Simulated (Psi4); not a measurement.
## Interaction calculation, with input and output: B$_{2}$H$_{10}$S$_{2}$ (part 1 of 2)

System: B$_{2}$H$_{10}$S$_{2}$.
Method: SAPT0/def2-SVPD, RHF (Psi4 1.11).

The geometry comes from this level: GFN2-xTB.

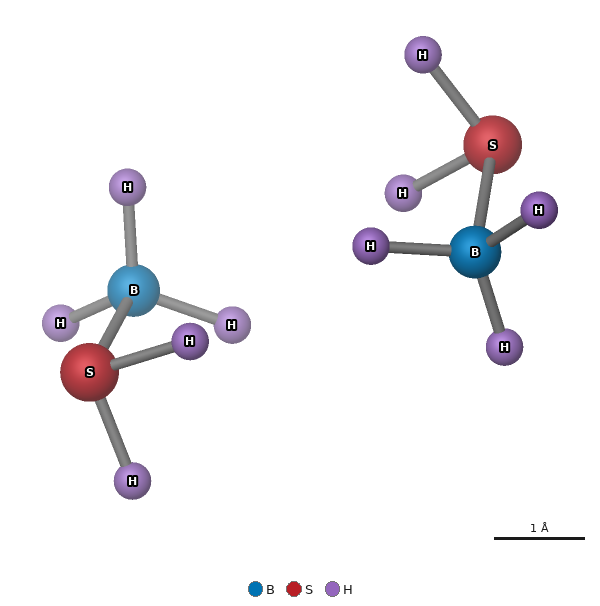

Fig. 1: The input geometry (ball-and-stick view, seen at a tilt).

Input (job.dat):
```
memory 1.6 GB

molecule geom {
  0 1
  B      0.437140    -1.248750    -1.631730
  S      2.026770    -0.980940    -0.427280
  H      0.455690    -0.297370    -2.333290
  H     -0.504480    -1.283680    -0.891210
  H      0.648880    -2.271280    -2.179340
  H      1.541920     0.083420     0.238960
  H      1.674220    -1.815480     0.554060
  --
  0 1
  B     -0.689050     1.739690     1.912620
  S     -2.432110     1.248390     1.034940
  H     -0.946560     2.683030     2.572450
  H      0.049490     1.971170     1.003240
  H     -0.411260     0.769680     2.535870
  H     -2.446040     2.192340     0.091090
  H     -1.912870     0.330690     0.183540
  symmetry c1
  no_reorient
  no_com
}

set basis def2-SVPD
set reference rhf
set scf_type df
set freeze_core true

e_tot, wfn = energy('sapt0', return_wfn=True)
print_variables()
```

Machine: 1 thread of AMD EPYC (Zen 3), 176 GiB of memory available, shared host.

Launch command:
```bash
psi4 -i job.dat -o job.out -n 1
```

Log:
```
Psi4 1.11 release

   => Loading Basis Set <=

    Name: DEF2-SVPD
    Role: ORBITAL
    Keyword: BASIS

   => Loading Basis Set <=

    Name: DEF2-SVPD
    Role: ORBITAL
    Keyword: BASIS

  //>>>>>>>>>>>>>>>>>>>>>>>>>>>>>>>>>>>//
  //              Dimer HF             //
  //<<<<<<<<<<<<<<<<<<<<<<<<<<<<<<<<<<<//

   => Loading Basis Set <=

    Name: DEF2-SVPD
    Role: ORBITAL
    Keyword: BASIS

         ---------------------------------------------------------
                                   SCF
                              RHF Reference
                        1 Threads,   1525 MiB Core
         ---------------------------------------------------------

  ==> Geometry <==

    Molecular point group: c1
    Full point group: C1

    Geometry (in Angstrom), charge = 0, multiplicity = 1:

       Center              X                  Y                   Z               Mass
    ------------   -----------------  -----------------  -----------------  -----------------
         B            0.437140000000    -1.248750000000    -1.631730000000    11.009305360000
         S            2.026770000000    -0.980940000000    -0.427280000000    31.972071174400
         H            0.455690000000    -0.297370000000    -2.333290000000     1.007825032230
         H           -0.504480000000    -1.283680000000    -0.891210000000     1.007825032230
         H            0.648880000000    -2.271280000000    -2.179340000000     1.007825032230
         H            1.541920000000     0.083420000000     0.238960000000     1.007825032230
         H            1.674220000000    -1.815480000000     0.554060000000     1.007825032230
         B           -0.689050000000     1.739690000000     1.912620000000    11.009305360000
         S           -2.432110000000     1.248390000000     1.034940000000    31.972071174400
         H           -0.946560000000     2.683030000000     2.572450000000     1.007825032230
         H            0.049490000000     1.971170000000     1.003240000000     1.007825032230
         H           -0.411260000000     0.769680000000     2.535870000000     1.007825032230
         H           -2.446040000000     2.192340000000     0.091090000000     1.007825032230
         H           -1.912870000000     0.330690000000     0.183540000000     1.007825032230

  Running in c1 symmetry.

  Rotational constants: A =      0.18729  B =      0.03029  C =      0.02678 [cm^-1]
  Rotational constants: A =   5614.94011  B =    907.99019  C =    802.72883 [MHz]
  Nuclear repulsion =  183.850600337832930

  Charge       = 0
  Multiplicity = 1
  Electrons    = 52
  Nalpha       = 26
  Nbeta        = 26

  ==> Algorithm <==

  SCF Algorithm Type is DF.
  DIIS enabled.
  MOM disabled.
  Fractional occupation disabled.
  Guess Type is SAD.
  Energy threshold   = 1.00e-08
  Density threshold  = 1.00e-08
  Integral threshold = 1.00e-12

  ==> Primary Basis <==

  Basis Set: DEF2-SVPD
    Blend: DEF2-SVPD
    Number of shells: 78
    Number of basis functions: 174
    Number of Cartesian functions: 182
    Spherical Harmonics?: true
    Max angular momentum: 2

   => Loading Basis Set <=

    Name: (DEF2-SVPD AUX)
    Role: JKFIT
    Keyword: DF_BASIS_SCF

  ==> Integral Setup <==

  DFHelper Memory: AOs need 0.136 GiB; user supplied 1.118 GiB.
  SCF_SUBTYPE=INCORE selected. In-core MEM_DF algorithm will be used.
  Using in-core AOs.

  ==> MemDFJK: Density-Fitted J/K Matrices <==

    J tasked:                   Yes
    K tasked:                   Yes
    wK tasked:                   No
    Memory [MiB]:              1144
    Algorithm:                 Core
    Schwarz Cutoff:           1E-12
    Mask sparsity (%):       4.0164
    Fitting Condition:        1E-10

   => Auxiliary Basis Set <=

  Basis Set: (DEF2-SVPD AUX)
    Blend: DEF2-UNIVERSAL-JKFIT
    Number of shells: 186
    Number of basis functions: 586
    Number of Cartesian functions: 688
    Spherical Harmonics?: true
    Max angular momentum: 4

  Minimum eigenvalue in the overlap matrix is 2.6022624645E-04.
  Reciprocal condition number of the overlap matrix is 2.9297460337E-05.
    Using symmetric orthogonalization.

  ==> Pre-Iterations <==

  SCF Guess: Superposition of Atomic Densities via on-the-fly atomic UHF (no occupation information).

   -------------------------
    Irrep   Nso     Nmo
   -------------------------
     A        174     174
   -------------------------
    Total     174     174
   -------------------------

  ==> Iterations <==

                           Total Energy        Delta E     RMS |[F,P]|

   @DF-RHF iter SAD:  -849.12148505582763   -8.49121e+02   0.00000e+00
   @DF-RHF iter   1:  -849.75531424519158   -6.33829e-01   2.24208e-03 ADIIS/DIIS
   @DF-RHF iter   2:  -849.88212178132915   -1.26808e-01   7.56763e-04 ADIIS/DIIS
   @DF-RHF iter   3:  -849.89606723852148   -1.39455e-02   2.07149e-04 ADIIS/DIIS
   @DF-RHF iter   4:  -849.89807443199084   -2.00719e-03   4.84917e-05 DIIS
   @DF-RHF iter   5:  -849.89819382544704   -1.19393e-04   1.14245e-05 DIIS
   @DF-RHF iter   6:  -849.89820020030163   -6.37485e-06   2.46980e-06 DIIS
   @DF-RHF iter   7:  -849.89820051966410   -3.19362e-07   6.57113e-07 DIIS
   @DF-RHF iter   8:  -849.89820054407335   -2.44092e-08   1.76782e-07 DIIS
   @DF-RHF iter   9:  -849.89820054599227   -1.91892e-09   4.57281e-08 DIIS
   @DF-RHF iter  10:  -849.89820054610936   -1.17097e-10   1.10365e-08 DIIS
   @DF-RHF iter  11:  -849.89820054611562   -6.25278e-12   2.27273e-09 DIIS
  Energy and wave function converged.

  ==> Post-Iterations <==

    Orbital Energies [Eh]
    ---------------------

    Doubly Occupied:

       1A    -92.005947     2A    -92.004132     3A     -9.036199
       4A     -9.034559     5A     -7.559709     6A     -7.558250
       7A     -6.723964     8A     -6.723155     9A     -6.722330
      10A     -6.721602    11A     -6.721537    12A     -6.719958
      13A     -1.051666    14A     -1.050655    15A     -0.700961
      16A     -0.698141    17A     -0.642388    18A     -0.641239
      19A     -0.567216    20A     -0.555884    21A     -0.461774
      22A     -0.460010    23A     -0.452246    24A     -0.450045
      25A     -0.438530    26A     -0.431768

    Virtual:

      27A      0.059540    28A      0.065698    29A      0.082165
      30A      0.089264    31A      0.092360    32A      0.097050
      33A      0.102628    34A      0.111433    35A      0.114825
      36A      0.128046    37A      0.129749    38A      0.147693
      39A      0.162450    40A      0.192108    41A      0.193815
      42A      0.197872    43A      0.207724    44A      0.220241
      45A      0.224710    46A      0.229438    47A      0.237749
      48A      0.249999    49A      0.252736    50A      0.262983
      51A      0.274410    52A      0.284093    53A      0.288204
      54A      0.306572    55A      0.316463    56A      0.318519
      57A      0.322998    58A      0.328233    59A      0.341931
      60A      0.356163    61A      0.359515    62A      0.366661
      63A      0.374280    64A      0.380551    65A      0.391269
      66A      0.395861    67A      0.403497    68A      0.412648
      69A      0.420314    70A      0.425846    71A      0.435579
      72A      0.440549    73A      0.443849    74A      0.448901
      75A      0.455435    76A      0.460849    77A      0.463506
      78A      0.469796    79A      0.482194    80A      0.489782
      81A      0.496073    82A      0.508039    83A      0.517189
      84A      0.531249    85A      0.536523    86A      0.550674
      87A      0.555965    88A      0.577097    89A      0.587853
      90A      0.593506    91A      0.598775    92A      0.618804
      93A      0.620845    94A      0.650849    95A      0.654002
      96A      0.662182    97A      0.726277    98A      0.754241
      99A      0.782722   100A      0.795142   101A      0.825891
     102A      0.834514   103A      0.877573   104A      0.888655
     105A      0.891634   106A      0.903202   107A      0.947870
     108A      0.961863   109A      0.968342   110A      0.995231
     111A      1.016252   112A      1.019827   113A      1.029982
     114A      1.037963   115A      1.050709   116A      1.071116
     117A      1.084521   118A      1.095705   119A      1.187102
     120A      1.212147   121A      1.224957   122A      1.236705
     123A      1.249036   124A      1.255851   125A      1.289652
     126A      1.313193   127A      1.334895   128A      1.388917
     129A      1.429521   130A      1.439330   131A      1.466438
     132A      1.468752   133A      1.503297   134A      1.540178
     135A      1.557863   136A      1.575604   137A      1.603082
     138A      1.636916   139A      1.824310   140A      1.835217
     141A      1.855579   142A      1.870738   143A      1.881661
     144A      1.900237   145A      1.922954   146A      1.938437
     147A      1.961797   148A      1.967464   149A      1.980609
     150A      1.992465   151A      2.086342   152A      2.090349
     153A      2.108581   154A      2.134726   155A      2.232968
     156A      2.240944   157A      2.260382   158A      2.269509
     159A      2.281811   160A      2.286715   161A      2.527749
     162A      2.541323   163A      2.567570   164A      2.585830
     165A      2.603514   166A      2.617885   167A      2.624948
     168A      2.653187   169A      2.958215   170A      2.966670
     171A      3.009845   172A      3.015164   173A      3.036141
     174A      3.046073

    Final Occupation by Irrep:
              A
    DOCC [    26 ]
    NA   [    26 ]
    NB   [    26 ]

  @DF-RHF Final Energy:  -849.89820054611562

   => Energetics <=

    Nuclear Repulsion Energy =            183.8506003378329297
    One-Electron Energy =               -1535.2298690605816773
    Two-Electron Energy =                 501.4810681766331300
    Total Energy =                       -849.8982005461156177

Computation Completed

Properties will be evaluated at   0.000000,   0.000000,   0.000000 [a0]

Properties computed using the SCF density matrix

 Multipole Moments:

 ------------------------------------------------------------------------------------
     Multipole            Electronic (a.u.)      Nuclear  (a.u.)        Total (a.u.)
 ------------------------------------------------------------------------------------

 L = 1.  Multiply by 2.5417464519 to convert [e a0] to [Debye]
 Dipole X            :         17.9433295          -18.1338119           -0.1904824
 Dipole Y            :        -17.2523101           17.1897425           -0.0625676
 Dipole Z            :        -24.2074269           24.3819646            0.1745377
 Magnitude           :                                                    0.2658225

 ------------------------------------------------------------------------------------

	total time  =          3 seconds =       0.05 minutes

  //>>>>>>>>>>>>>>>>>>>>>>>>>>>>>>>>>>>//
  //            Monomer A HF           //
  //<<<<<<<<<<<<<<<<<<<<<<<<<<<<<<<<<<<//

  ==> Geometry <==

    Molecular point group: c1
    Full point group: C1

    Geometry (in Angstrom), charge = 0, multiplicity = 1:

       Center              X                  Y                   Z               Mass
    ------------   -----------------  -----------------  -----------------  -----------------
         B            0.437140000000    -1.248750000000    -1.631730000000    11.009305360000
         S            2.026770000000    -0.980940000000    -0.427280000000    31.972071174400
         H            0.455690000000    -0.297370000000    -2.333290000000     1.007825032230
         H           -0.504480000000    -1.283680000000    -0.891210000000     1.007825032230
         H            0.648880000000    -2.271280000000    -2.179340000000     1.007825032230
         H            1.541920000000     0.083420000000     0.238960000000     1.007825032230
         H            1.674220000000    -1.815480000000     0.554060000000     1.007825032230
      Gh(B)          -0.689050000000     1.739690000000     1.912620000000    11.009305360000
      Gh(S)          -2.432110000000     1.248390000000     1.034940000000    31.972071174400
      Gh(H)          -0.946560000000     2.683030000000     2.572450000000     1.007825032230
      Gh(H)           0.049490000000     1.971170000000     1.003240000000     1.007825032230
      Gh(H)          -0.411260000000     0.769680000000     2.535870000000     1.007825032230
      Gh(H)          -2.446040000000     2.192340000000     0.091090000000     1.007825032230
      Gh(H)          -1.912870000000     0.330690000000     0.183540000000     1.007825032230

  Running in c1 symmetry.

  Rotational constants: A =      0.18729  B =      0.03029  C =      0.02678 [cm^-1]
  Rotational constants: A =   5614.94011  B =    907.99019  C =    802.72883 [MHz]
  Nuclear repulsion =   54.417316264817728

  Charge       = 0
  Multiplicity = 1
  Electrons    = 26
  Nalpha       = 13
  Nbeta        = 13

  ==> Iterations <==

                           Total Energy        Delta E     RMS |[F,P]|

   @DF-RHF iter SAD:  -424.54718946143100   -4.24547e+02   0.00000e+00
   @DF-RHF iter   1:  -424.86851685316395   -3.21327e-01   1.64049e-03 ADIIS/DIIS
   @DF-RHF iter   2:  -424.93692628943649   -6.84094e-02   5.60678e-04 ADIIS/DIIS
   @DF-RHF iter   3:  -424.94443804062900   -7.51175e-03   1.48926e-04 ADIIS/DIIS
   @DF-RHF iter   4:  -424.94546696989272   -1.02893e-03   3.46364e-05 DIIS
   @DF-RHF iter   5:  -424.94552710643330   -6.01365e-05   7.45758e-06 DIIS
   @DF-RHF iter   6:  -424.94552976528763   -2.65885e-06   1.48149e-06 DIIS
   @DF-RHF iter   7:  -424.94552987034206   -1.05054e-07   3.66582e-07 DIIS
   @DF-RHF iter   8:  -424.94552987766423   -7.32217e-09   9.97512e-08 DIIS
   @DF-RHF iter   9:  -424.94552987831247   -6.48242e-10   2.52580e-08 DIIS
   @DF-RHF iter  10:  -424.94552987834942   -3.69482e-11   6.31323e-09 DIIS
  Energy and wave function converged.

  ==> Post-Iterations <==

    Final Occupation by Irrep:
              A
    DOCC [    13 ]
    NA   [    13 ]
    NB   [    13 ]

  @DF-RHF Final Energy:  -424.94552987834942

   => Energetics <=

    Nuclear Repulsion Energy =             54.4173162648177282
    One-Electron Energy =                -692.6134996940841120
    Two-Electron Energy =                 213.2506535509169510
    Total Energy =                       -424.9455298783494754

Computation Completed

Properties will be evaluated at   0.000000,   0.000000,   0.000000 [a0]

Properties computed using the SCF density matrix

 Multipole Moments:

 ------------------------------------------------------------------------------------
     Multipole            Electronic (a.u.)      Nuclear  (a.u.)        Total (a.u.)
 ------------------------------------------------------------------------------------

 L = 1.  Multiply by 2.5417464519 to convert [e a0] to [Debye]
 Dipole X            :        -71.7653043           72.6226474            0.8573431
 Dipole Y            :         52.2507314          -52.0112723            0.2394591
 Dipole Z            :         38.3211301          -37.0498759            1.2712542
 Magnitude           :                                                    1.5519230

 ------------------------------------------------------------------------------------

	total time  =          2 seconds =       0.03 minutes

  //>>>>>>>>>>>>>>>>>>>>>>>>>>>>>>>>>>>//
  //            Monomer B HF           //
  //<<<<<<<<<<<<<<<<<<<<<<<<<<<<<<<<<<<//

  ==> Geometry <==

    Molecular point group: c1
    Full point group: C1

    Geometry (in Angstrom), charge = 0, multiplicity = 1:
```

Cost: the Psi4 run behind this (14 atoms in its input) needed 15 s of wall time on one thread of AMD EPYC 7R43 (Zen 3). The machine was shared with other jobs, which can slow a run.
